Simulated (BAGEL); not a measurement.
**GeNH5 (Ge(NH2)H3): a chain of runs**

Aim: energy and gradient (RI-MP2/x2c-SV(P)all), then energy and forces (RI-MP2/x2c-SVPall), then energy and gradient (RI-MP2/x2c-TZVPall) of GeNH5 (Ge(NH2)H3). 

The calculation is run with BAGEL 1.2.2.

**1. The system as given**

GeNH5: 7 atoms, total charge 0, spin state singlet. As SMILES, `[H][Ge]([H])([H])[NH2]`. Geometry: a GFN2-xTB relaxation, a rough one for these elements and not checked as a minimum.

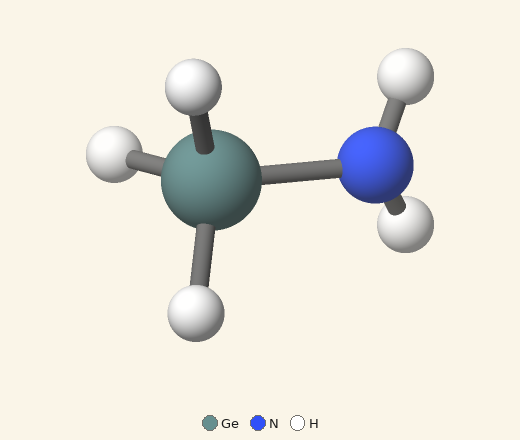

Viewed from a chosen angle; germanium teal, nitrogen blue, hydrogen white.

**2. Energy and gradient at RI-MP2/x2c-SV(P)all (DKH2, density fitting with tzvpp-jkfit, property dipole) (run 1)**

calc.json reads:

```json
{ "bagel" : [

{
  "title" : "molecule",
  "basis" : "x2c-sv_p_all.json",
  "df_basis" : "tzvpp-jkfit",
  "angstrom" : "true",
  "dkh" : "true",
  "geometry" : [
    { "atom" : "Ge", "xyz" : [    0.001870,    0.008200,   -0.700060 ] },
    { "atom" : "N", "xyz" : [    0.101990,    0.207170,    1.092580 ] },
    { "atom" : "H", "xyz" : [    0.696620,   -0.444610,    1.586460 ] },
    { "atom" : "H", "xyz" : [   -0.773000,    0.276660,    1.592730 ] },
    { "atom" : "H", "xyz" : [    1.409380,   -0.001760,   -1.191150 ] },
    { "atom" : "H", "xyz" : [   -0.742670,    1.197230,   -1.206820 ] },
    { "atom" : "H", "xyz" : [   -0.694180,   -1.242890,   -1.173740 ] }
  ]
},
{
  "title" : "force",
  "method" : [
    {
      "title" : "mp2",
      "ncore" : 10
    }
  ]
}

]}
```

The basis set x2c-SV(P)all is read from a file made from the Basis Set Exchange's data (not shown).

Started as:

```
$ BAGEL_NUM_THREADS=1 BAGEL calc.json > calc.out
```

Log:

```text
* using 1 threads per process

  ===============================================================
  ===============================================================

  *** Geometry ***

  { "atom" : "Ge", "xyz" : [      0.003534,      0.015496,     -1.322922 ] },
  { "atom" : "N", "xyz" : [      0.192733,      0.391495,      2.064677 ] },
  { "atom" : "H", "xyz" : [      1.316421,     -0.840191,      2.997975 ] },
  { "atom" : "H", "xyz" : [     -1.460758,      0.522812,      3.009823 ] },
  { "atom" : "H", "xyz" : [      2.663342,     -0.003326,     -2.250947 ] },
  { "atom" : "H", "xyz" : [     -1.403443,      2.262437,     -2.280559 ] },
  { "atom" : "H", "xyz" : [     -1.311810,     -2.348722,     -2.218047 ] },

  Number of auxiliary basis functions:      433

[... 23 lines left out ...]
    * SCF iteration converged.
[... 1 line left out ...]
    * Permanent dipole moment:
[... 6 lines left out ...]
      MP2 correlation energy:   -0.3814836942
[... 1 line left out ...]
    * Permanent dipole moment: MP2 unrelaxed
[... 10 lines left out ...]
    * Permanent dipole moment: MP2 relaxed
           (    0.177913,     0.375200,    -0.265897) a.u.

  * Nuclear energy gradient

    o Atom   0
        x          0.0017622848
        y          0.0018905274
        z         -0.0049943361
    o Atom   1
        x         -0.0030982080
        y         -0.0040781754
        z         -0.0098388493
    o Atom   2
        x         -0.0057445902
        y          0.0049574281
        z         -0.0020585999
    o Atom   3
        x          0.0081016495
        y         -0.0018477225
        z         -0.0024588311
    o Atom   4
        x         -0.0159161932
        y          0.0003360224
        z          0.0069880252
    o Atom   5
        x          0.0085088418
        y         -0.0129828291
        z          0.0073235737
    o Atom   6
        x          0.0063862153
        y          0.0117247490
        z          0.0050390171

    * METHOD: FORCE                                4.75

  ===============================================================
```

Run time: 5.7 s. Hardware: 1 thread of Intel Xeon at 2.50GHz (Skylake/Cascade Lake), shared host; peak memory 0.13 GiB.

**3. Energy and gradient at RI-MP2/x2c-SVPall (DKH2, density fitting with tzvpp-jkfit, property dipole) (run 2)**

job.json reads:

```json
{ "bagel" : [

{
  "title" : "molecule",
  "basis" : "x2c-svpall.json",
  "df_basis" : "tzvpp-jkfit",
  "angstrom" : true,
  "dkh" : true,
  "geometry" : [
    { "atom" : "Ge", "xyz" : [    0.001870,    0.008200,   -0.700060 ] },
    { "atom" : "N", "xyz" : [    0.101990,    0.207170,    1.092580 ] },
    { "atom" : "H", "xyz" : [    0.696620,   -0.444610,    1.586460 ] },
    { "atom" : "H", "xyz" : [   -0.773000,    0.276660,    1.592730 ] },
    { "atom" : "H", "xyz" : [    1.409380,   -0.001760,   -1.191150 ] },
    { "atom" : "H", "xyz" : [   -0.742670,    1.197230,   -1.206820 ] },
    { "atom" : "H", "xyz" : [   -0.694180,   -1.242890,   -1.173740 ] }
  ]
},
{
  "title" : "force",
  "method" : [
    {
      "title" : "mp2",
      "ncore" : 10
    }
  ]
}

]}
```

The basis set x2c-SVPall is read from a file made from the Basis Set Exchange's data (not shown).

Started as:

```
$ BAGEL_NUM_THREADS=1 BAGEL job.json > job.out
```

Log:

```text
* using 1 threads per process

  ===============================================================
  ===============================================================

  *** Geometry ***

  { "atom" : "Ge", "xyz" : [      0.003534,      0.015496,     -1.322922 ] },
  { "atom" : "N", "xyz" : [      0.192733,      0.391495,      2.064677 ] },
  { "atom" : "H", "xyz" : [      1.316421,     -0.840191,      2.997975 ] },
  { "atom" : "H", "xyz" : [     -1.460758,      0.522812,      3.009823 ] },
  { "atom" : "H", "xyz" : [      2.663342,     -0.003326,     -2.250947 ] },
  { "atom" : "H", "xyz" : [     -1.403443,      2.262437,     -2.280559 ] },
  { "atom" : "H", "xyz" : [     -1.311810,     -2.348722,     -2.218047 ] },

  Number of auxiliary basis functions:      433

[... 23 lines left out ...]
    * SCF iteration converged.
[... 1 line left out ...]
    * Permanent dipole moment:
[... 6 lines left out ...]
      MP2 correlation energy:   -0.4207375516
[... 1 line left out ...]
    * Permanent dipole moment: MP2 unrelaxed
[... 10 lines left out ...]
    * Permanent dipole moment: MP2 relaxed
           (    0.163242,     0.344471,    -0.261335) a.u.

  * Nuclear energy gradient

    o Atom   0
        x          0.0019936061
        y          0.0024248332
        z         -0.0001271328
    o Atom   1
        x         -0.0035213265
        y         -0.0049440629
        z         -0.0106966244
    o Atom   2
        x         -0.0026976575
        y          0.0037931018
        z         -0.0008203371
    o Atom   3
        x          0.0053298854
        y         -0.0001465011
        z         -0.0012191695
    o Atom   4
        x         -0.0095784861
        y          0.0002590864
        z          0.0048284041
    o Atom   5
        x          0.0051264005
        y         -0.0076507628
        z          0.0050986609
    o Atom   6
        x          0.0033475781
        y          0.0062643054
        z          0.0029361982

    * METHOD: FORCE                                5.80

  ===============================================================
```

Wall time 6.9 s (1 thread of Intel Xeon at 2.50GHz (Skylake/Cascade Lake), shared host); peak memory 0.16 GiB.

**4. Energy and gradient at RI-MP2/x2c-TZVPall (DKH2, density fitting with tzvpp-jkfit, property dipole) (run 3)**

input.json reads:

```json
{ "bagel" : [

{
  "title" : "molecule",
  "basis" : "x2c-tzvpall.json",
  "df_basis" : "tzvpp-jkfit",
  "angstrom" : true,
  "dkh" : true,
  "geometry" : [
    { "atom" : "Ge", "xyz" : [       0.001870,       0.008200,      -0.700060 ] },
    { "atom" : "N", "xyz" : [       0.101990,       0.207170,       1.092580 ] },
    { "atom" : "H", "xyz" : [       0.696620,      -0.444610,       1.586460 ] },
    { "atom" : "H", "xyz" : [      -0.773000,       0.276660,       1.592730 ] },
    { "atom" : "H", "xyz" : [       1.409380,      -0.001760,      -1.191150 ] },
    { "atom" : "H", "xyz" : [      -0.742670,       1.197230,      -1.206820 ] },
    { "atom" : "H", "xyz" : [      -0.694180,      -1.242890,      -1.173740 ] }
  ]
},

{
  "title" : "force",
  "method" : [
    { "title" : "mp2", "ncore" : 10 }
  ]
}

]}
```

The basis set x2c-TZVPall is read from a file made from the Basis Set Exchange's data (not shown).

Started as:

```
$ BAGEL_NUM_THREADS=1 BAGEL input.json > input.out
```

Log:

```text
* using 1 threads per process

  ===============================================================
  ===============================================================

  *** Geometry ***

  { "atom" : "Ge", "xyz" : [      0.003534,      0.015496,     -1.322922 ] },
  { "atom" : "N", "xyz" : [      0.192733,      0.391495,      2.064677 ] },
  { "atom" : "H", "xyz" : [      1.316421,     -0.840191,      2.997975 ] },
  { "atom" : "H", "xyz" : [     -1.460758,      0.522812,      3.009823 ] },
  { "atom" : "H", "xyz" : [      2.663342,     -0.003326,     -2.250947 ] },
  { "atom" : "H", "xyz" : [     -1.403443,      2.262437,     -2.280559 ] },
  { "atom" : "H", "xyz" : [     -1.311810,     -2.348722,     -2.218047 ] },

  Number of auxiliary basis functions:      433

[... 23 lines left out ...]
    * SCF iteration converged.
[... 1 line left out ...]
    * Permanent dipole moment:
[... 6 lines left out ...]
      MP2 correlation energy:   -0.4775871660
[... 1 line left out ...]
    * Permanent dipole moment: MP2 unrelaxed
[... 10 lines left out ...]
    * Permanent dipole moment: MP2 relaxed
           (    0.167153,     0.348536,    -0.200872) a.u.

  * Nuclear energy gradient

    o Atom   0
        x          0.0018289666
        y          0.0025068239
        z          0.0028965679
    o Atom   1
        x         -0.0018756348
        y         -0.0018948316
        z         -0.0166783512
    o Atom   2
        x         -0.0003327584
        y          0.0007523401
        z          0.0014586402
    o Atom   3
        x          0.0014602302
        y         -0.0000918140
        z          0.0011139492
    o Atom   4
        x         -0.0106768321
        y          0.0002791728
        z          0.0044103239
    o Atom   5
        x          0.0057471647
        y         -0.0085996500
        z          0.0046002818
    o Atom   6
        x          0.0038488638
        y          0.0070479588
        z          0.0021985883

    * METHOD: FORCE                               10.53

  ===============================================================
```

It took 12 s on 1 thread of Intel Xeon at 2.50GHz (Skylake/Cascade Lake), shared host; peak memory 0.24 GiB.

**5. Summary of results**

| quantity | value |
| --- | --- |
| run 1, RI-MP2/x2c-SV(P)all: total energy | -2154.27436 Eh |
| run 1, RI-MP2/x2c-SV(P)all: dipole moment (of the density that the program reports) | 1.25 D |
| run 1, RI-MP2/x2c-SV(P)all: correlation energy (10 core orbitals frozen) | -381.5 mEh |
| run 1, RI-MP2/x2c-SV(P)all: largest force on an atom | 0.894 eV/Å |
| run 2, RI-MP2/x2c-SVPall: total energy | -2154.33383 Eh |
| run 2, RI-MP2/x2c-SVPall: dipole moment (of the density that the program reports) | 1.17 D |
| run 2, RI-MP2/x2c-SVPall: correlation energy (10 core orbitals frozen) | -420.7 mEh |
| run 2, RI-MP2/x2c-SVPall: largest force on an atom | 0.632 eV/Å |
| run 3, RI-MP2/x2c-TZVPall: total energy | -2154.80269 Eh |
| run 3, RI-MP2/x2c-TZVPall: dipole moment (of the density that the program reports) | 1.11 D |
| run 3, RI-MP2/x2c-TZVPall: correlation energy (10 core orbitals frozen) | -477.6 mEh |
| run 3, RI-MP2/x2c-TZVPall: largest force on an atom | 0.869 eV/Å |

**Reading.** The largest force (run 1, RI-MP2/x2c-SV(P)all) is 0.89 eV/Å: the shape isn't a stationary point for this species at this level. The largest force (run 3, RI-MP2/x2c-TZVPall) is 0.87 eV/Å: the shape isn't a stationary point for this species at this level. The largest force (run 2, RI-MP2/x2c-SVPall) is 0.63 eV/Å: the shape isn't a stationary point for this species at this level.
